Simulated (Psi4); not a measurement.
# Single-point calculation, with input and output: Si2H6

- system: Si2H6 (Si(SiH3)H3), SMILES [H][Si]([H])([H])[SiH3]
- method: LCCD/pcseg-0, RHF (Psi4 1.11)

Some settings of this run were made unusual or wrong on purpose. The geometry comes from this level: GFN2-xTB.

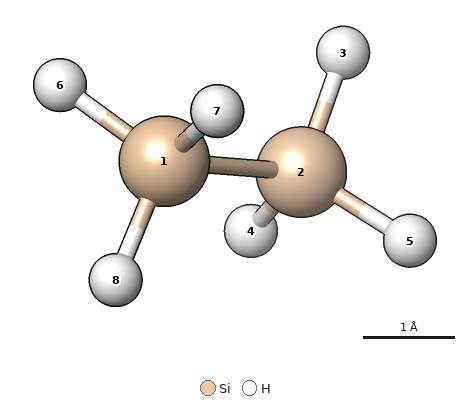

Fig. 1: The structure as given in the input (ball-and-stick view, seen at a tilt; atoms are numbered from 1 in the order of the input). Bond lengths as drawn: H–Si 1.46 to 1.47 Å and Si–Si 2.31 Å.

Input (run.py)
```python
import psi4

psi4.set_memory(1600000000)
psi4.set_num_threads(1)
psi4.set_output_file('run.log', False)

with open('h6si2.xyz') as f:
    atoms = ''.join(f.readlines()[2:])
geom = psi4.geometry('0 1\n' + atoms + '')

psi4.set_options({
    'reference': 'rhf',
    'scf_type': 'pk',
    'cc_type': 'conv',
    'num_frozen_docc': 16,
})

e_tot, wfn = psi4.energy("lccd/pcseg-0", molecule=geom, return_wfn=True)
print(f'total energy {e_tot:.8f} hartree = {e_tot * 27.211386:.5f} eV')
for k, v in sorted(psi4.core.scalar_variables().items()):
    print(f'{k:45s} {v:18.10f}')
```

File h6si2.xyz
```
8
H6Si2
Si    -0.003820     0.008720    -1.153760
Si     0.003300    -0.007010     1.151760
H      0.787910     1.093190     1.720490
H      0.570390    -1.241800     1.702990
H     -1.342970     0.113550     1.719020
H      1.349220    -0.009830    -1.716900
H     -0.663510     1.194270    -1.706010
H     -0.700510    -1.151100    -1.717600
```

Run as:
```bash
python run.py
```

Log
```
h
    h
    h

    -----------------------------------------------------------------------

    Memory:     1.5 GiB
    Threads:    1
                ecpint, einsums, f̶o̶r̶t̶e̶, gauxc, gcp, g̶d̶m̶a̶, geometric, g̶p̶u̶_̶d̶f̶c̶c̶,
                i̶n̶t̶e̶g̶r̶a̶t̶o̶r̶x̶x̶, i̶p̶i̶, libefp, m̶d̶i̶, m̶p̶2̶d̶, m̶r̶c̶c̶, ooo,
                o̶p̶e̶n̶f̶e̶r̶m̶i̶o̶n̶p̶s̶i̶4̶, pcmsolver, p̶s̶i̶4̶f̶o̶c̶k̶c̶i̶, p̶s̶i̶x̶a̶s̶,
                p̶y̶e̶i̶n̶s̶u̶m̶s̶, r̶e̶s̶p̶, s̶i̶m̶i̶n̶t̶, s̶n̶s̶m̶p̶2̶,
                v̶2̶r̶d̶m̶_̶c̶a̶s̶s̶c̶f̶

   => Loading Basis Set <=

    Name: PCSEG-0
    Role: ORBITAL
    Keyword: BASIS

         ---------------------------------------------------------
                                   SCF
                              RHF Reference
                        1 Threads,   1525 MiB Core
         ---------------------------------------------------------

  ==> Geometry <==

    Molecular point group: c1
    Full point group: C1

    Geometry (in Angstrom), charge = 0, multiplicity = 1:

       Center              X                  Y                   Z               Mass
    ------------   -----------------  -----------------  -----------------  -----------------
         SI          -0.003593973017     0.007976346968    -1.152889877705    27.976926534650
         SI           0.003526026983    -0.007753653032     1.152630122295    27.976926534650
         H            0.788136026983     1.092446346968     1.721360122295     1.007825032230
         H            0.570616026983    -1.242543653032     1.703860122295     1.007825032230
         H           -1.342743973017     0.112806346968     1.719890122295     1.007825032230
         H            1.349446026983    -0.010573653032    -1.716029877705     1.007825032230
         H           -0.663283973017     1.193526346968    -1.705139877705     1.007825032230
         H           -0.700283973017    -1.151843653032    -1.716729877705     1.007825032230

  Running in c1 symmetry.

  Rotational constants: A =      1.52036  B =      0.17261  C =      0.17260 [cm^-1]
  Rotational constants: A =  45579.20202  B =   5174.69700  C =   5174.54060 [MHz]
  Nuclear repulsion =   91.911215534472618

  Charge       = 0
  Multiplicity = 1
  Electrons    = 34
  Nalpha       = 17
  Nbeta        = 17

  ==> Algorithm <==

  SCF Algorithm Type is PK.
  DIIS enabled.
  MOM disabled.
  Fractional occupation disabled.
  Guess Type is SAD.
  Energy threshold   = 1.00e-08
  Density threshold  = 1.00e-08
  Integral threshold = 1.00e-12

  ==> Primary Basis <==

  Basis Set: PCSEG-0
    Blend: PCSEG-0
    Number of shells: 26
    Number of basis functions: 38
    Number of Cartesian functions: 38
    Spherical Harmonics?: true
    Max angular momentum: 1

  ==> Integral Setup <==

  Using in-core PK algorithm.
   Calculation information:
      Number of atoms:                   8
      Number of AO shells:              26
      Number of primitives:             48
      Number of atomic orbitals:        38
      Number of basis functions:        38

      Integral cutoff                 1.00e-12
      Number of threads:                 1

  Performing in-core PK
  Using 549822 doubles for integral storage.
  We computed 58506 shell quartets total.
  Whereas there are 61776 unique shell quartets.

  ==> DiskJK: Disk-Based J/K Matrices <==

    J tasked:                  Yes
    K tasked:                  Yes
    wK tasked:                  No
    Memory [MiB]:             1144
    Schwarz Cutoff:          1E-12

  Minimum eigenvalue in the overlap matrix is 7.5102538960E-03.
  Reciprocal condition number of the overlap matrix is 1.7961676411E-03.
    Using symmetric orthogonalization.

  ==> Pre-Iterations <==

  SCF Guess: Superposition of Atomic Densities via on-the-fly atomic UHF (no occupation information).

   -------------------------
    Irrep   Nso     Nmo
   -------------------------
     A         38      38
   -------------------------
    Total      38      38
   -------------------------

  ==> Iterations <==

                        Total Energy        Delta E     RMS |[F,P]|

   @RHF iter SAD:  -580.04124837643838   -5.80041e+02   0.00000e+00
   @RHF iter   1:  -580.49168991231363   -4.50442e-01   3.04499e-03 DIIS/ADIIS
   @RHF iter   2:  -580.50608284494035   -1.43929e-02   6.92828e-04 DIIS/ADIIS
   @RHF iter   3:  -580.50701480194357   -9.31957e-04   1.65302e-04 DIIS/ADIIS
   @RHF iter   4:  -580.50707601768772   -6.12157e-05   3.02448e-05 DIIS
   @RHF iter   5:  -580.50707793603453   -1.91835e-06   1.62703e-06 DIIS
   @RHF iter   6:  -580.50707794178152   -5.74698e-09   2.22316e-07 DIIS
   @RHF iter   7:  -580.50707794190407   -1.22554e-10   2.05929e-08 DIIS
   @RHF iter   8:  -580.50707794190589   -1.81899e-12   2.58134e-09 DIIS
  Energy and wave function converged.

  ==> Post-Iterations <==

    Orbital Energies [Eh]
    ---------------------

    Doubly Occupied:

       1A    -68.735295     2A    -68.735185     3A     -6.065612
       4A     -6.065440     5A     -4.270477     6A     -4.269915
       7A     -4.269245     8A     -4.269241     9A     -4.269118
      10A     -4.269116    11A     -0.795050    12A     -0.707860
      13A     -0.512397    14A     -0.512377    15A     -0.476560
      16A     -0.476517    17A     -0.428340

    Virtual:

      18A      0.132824    19A      0.132906    20A      0.164412
      21A      0.220753    22A      0.220896    23A      0.238414
      24A      0.240909    25A      0.390882    26A      0.474142
      27A      0.660714    28A      0.660818    29A      0.778182
      30A      0.778320    31A      0.829855    32A      0.846145
      33A      1.001498    34A      1.001633    35A      1.011741
      36A      1.021946    37A      1.073095    38A      1.073178

    Final Occupation by Irrep:
              A
    DOCC [    17 ]
    NA   [    17 ]
    NB   [    17 ]

  @RHF Final Energy:  -580.50707794190589

   => Energetics <=

    Nuclear Repulsion Energy =             91.9112155344726176
    One-Electron Energy =                -986.5810939032340912
    Two-Electron Energy =                 314.1628004268555401
    Total Energy =                       -580.5070779419058908

Computation Completed

Properties will be evaluated at   0.000000,   0.000000,   0.000000 [a0]

Properties computed using the SCF density matrix

 Multipole Moments:

 ------------------------------------------------------------------------------------
     Multipole            Electronic (a.u.)      Nuclear  (a.u.)        Total (a.u.)
 ------------------------------------------------------------------------------------

 L = 1.  Multiply by 2.5417464519 to convert [e a0] to [Debye]
 Dipole X            :         -0.0025678            0.0017667           -0.0008011
 Dipole Y            :          0.0080062           -0.0057905            0.0022157
 Dipole Z            :         -0.0115369            0.0067542           -0.0047828
 Magnitude           :                                                    0.0053316

 ------------------------------------------------------------------------------------

	total time  =          1 seconds =       0.02 minutes
 MINTS: Wrapper to libmints.

   Calculation information:
      Number of threads:                 1
      Number of atoms:                   8
      Number of AO shells:              26
      Number of SO shells:              26
      Number of primitives:             48
      Number of atomic orbitals:        38
      Number of basis functions:        38

      Number of irreps:                  1
      Integral cutoff                 1.00e-12
      Number of functions per irrep: [  38 ]

 OEINTS: Overlap, kinetic, potential, dipole, and quadrupole integrals
         stored in file 35.

      Computing two-electron integrals...done
      Computed 251250 non-zero two-electron integrals.
        Stored in file 33.

        ==> Transform all two-electron integrals <==

	Presorting SO-basis two-electron integrals.
	Sorting File: SO Ints (nn|nn) nbuckets = 1
	Constructing frozen core operators
	Starting first half-transformation.
	Sorting half-transformed integrals.
	First half integral transformation complete.
	Starting second half-transformation.
	Two-electron integral transformation complete.

	total time  =          0 seconds =       0.00 minutes

        **********************************************************
        *                                                        *
        *                   CCSD Integral Sort                   *
        *                                                        *
        **********************************************************

        CC integral sort will use                      2.44 mb

        Number of (ab|cd) temporary files:                2
        Number of (ab|ci) temporary files:                3
        Starting temporary file number:                 270

        Initial sort........done.

        Sort (IJ|KL)........done.
        Sort (IJ|KA) 1/2....done.
        Sort (IJ|KA) 2/2....done.
        Sort (IA|JB)........done.
        Sort (IJ|AB)........done.
        Sort (IA|BC) 1/3....done.
        Sort (IA|BC) 2/3....done.
        Sort (IA|BC) 3/3....done.
        Sort (AB|CD) 1/2....done.
        Sort (AB|CD) 2/2....done.

	total time  =          0 seconds =       0.00 minutes

        *******************************************************
        *                                                     *
        *                       CEPA(0)                       *
        *        Coupled Electron Pair Approximation          *
        *                  (Linearized CCD)                   *
        *                                                     *
        *                                                     *
        *******************************************************

  ==> Input parameters <==

        Freeze core orbitals?                 yes
        Use frozen natural orbitals?           no
        r_convergence:                  1.000e-07
        e_convergence:                  1.000e-06
        Number of DIIS vectors:                 8
        Number of frozen core orbitals:        16
        Number of active occupied orbitals:     1
        Number of active virtual orbitals:     21
        Number of frozen virtual orbitals:      0

  ==> Memory <==

        available memory =                           1525.88 mb
        minimum memory requirements for QCISD =         0.02 mb
        (T) algorithm:                                  0.01 mb (low-memory)
        memory requirements for QCISD(T) =              0.01 mb

  ==> Define tiling <==

        v(ab,cd) diagrams will be evaluated in   1 blocks.
        v(ab,ci) diagrams will be evaluated in   1 blocks over ov2.
        v(ab,ci) diagrams will be evaluated in   1 blocks over ov.

  Allocate cpu memory (     0.42 mb).....done.
  Initialize cpu memory..................done.

  Begin CEPA(0) iterations

   Iter  DIIS          Energy       d(Energy)          |d(T)|     time
      0   0 1   -0.0062652254   -0.0043697542    0.0657950677        0
      1   1 1   -0.0077674521   -0.0015022268    0.0196334230        0
      2   2 1   -0.0084411161   -0.0006736639    0.0072446673        0
      3   3 1   -0.0085478663   -0.0001067502    0.0005221429        0
      4   4 1   -0.0085484822   -0.0000006160    0.0000533163        0
      5   5 1   -0.0085484882   -0.0000000060    0.0000085002        0
      6   6 1   -0.0085484884   -0.0000000002    0.0000013467        0
      7   7 1   -0.0085484884   -0.0000000000    0.0000002106        0
      8   8 1   -0.0085484884   -0.0000000000    0.0000000180        0

  CEPA(0) iterations converged!

  CEPA(0) variational energy:      -0.008548488356
  CEPA(0) transition energy:       -0.008548488349

        OS SCS-MP2 correlation energy:          -0.007518270426
        SS SCS-MP2 correlation energy:           0.000000000000
        SCS-MP2 correlation energy:             -0.007518270426
      * SCS-MP2 total energy:                 -580.514596212332

        OS MP2 correlation energy:              -0.006265225355
        SS MP2 correlation energy:               0.000000000000
        MP2 correlation energy:                 -0.006265225355
      * MP2 total energy:                     -580.513343167261

        OS CEPA(0) correlation energy:          -0.008548488349
        SS CEPA(0) correlation energy:          -0.000000000000
        CEPA(0) correlation energy:             -0.008548488356
      * CEPA(0) total energy:                 -580.515626430261

  Total time for CEPA(0) iterations:       0.00 s (user)
                                        0.02 s (system)
                                           0 s (total)

  Time per iteration:                   0.00 s (user)
                                        0.00 s (system)
                                        0.00 s (total)

	total time  =          0 seconds =       0.00 minutes
```

Standard output
```
total energy -580.51562643 hartree = -15796.63479 eV
CURRENT CORRELATION ENERGY                         -0.0085484884
CURRENT ENERGY                                   -580.5156264303
CURRENT REFERENCE ENERGY                         -580.5070779419
DD SOLVATION ENERGY                                 0.0000000000
HF KINETIC ENERGY                                 581.9121371156
HF POTENTIAL ENERGY                             -1162.4192150575
HF TOTAL ENERGY                                  -580.5070779419
HF VIRIAL RATIO                                     1.9975854445
LCCD CORRELATION ENERGY                            -0.0085484884
LCCD DOUBLES ENERGY                                -0.0085484883
LCCD OPPOSITE-SPIN CORRELATION ENERGY              -0.0085484883
LCCD SAME-SPIN CORRELATION ENERGY                  -0.0000000000
LCCD SINGLES ENERGY                                 0.0000000000
LCCD TOTAL ENERGY                                -580.5156264303
MP2 CORRELATION ENERGY                             -0.0062652254
MP2 DOUBLES ENERGY                                 -0.0062652254
MP2 OPPOSITE-SPIN CORRELATION ENERGY               -0.0062652254
MP2 SAME-SPIN CORRELATION ENERGY                    0.0000000000
MP2 SINGLES ENERGY                                  0.0000000000
MP2 TOTAL ENERGY                                 -580.5133431673
NUCLEAR REPULSION ENERGY                           91.9112155345
ONE-ELECTRON ENERGY                              -986.5810939032
PCM POLARIZATION ENERGY                             0.0000000000
PE ENERGY                                           0.0000000000
SCF ITERATION ENERGY                             -580.5070779419
SCF ITERATIONS                                      8.0000000000
SCF TOTAL ENERGY                                 -580.5070779419
TWO-ELECTRON ENERGY                               314.1628004269
```

What the run reported

```tsv
quantity	value
outcome	converged
total energy	−580.515626 hartree
SCF energy	−580.507078 hartree
MP2 energy	−580.513343 hartree
correlation energy	−0.008548 hartree
basis functions	38
HOMO of the SCF reference	−11.66 eV
LUMO of the SCF reference	3.61 eV
hardware	1 thread of Intel Xeon (Granite Rapids), 16 GiB of memory available, shared host
wall time	1.6 s
peak memory	0.19 GiB
```

What went wrong

Some settings of this run were drawn to be unusual or wrong (num_frozen_docc set to 16). It converged; results that depend on the unusual settings are not reference values.
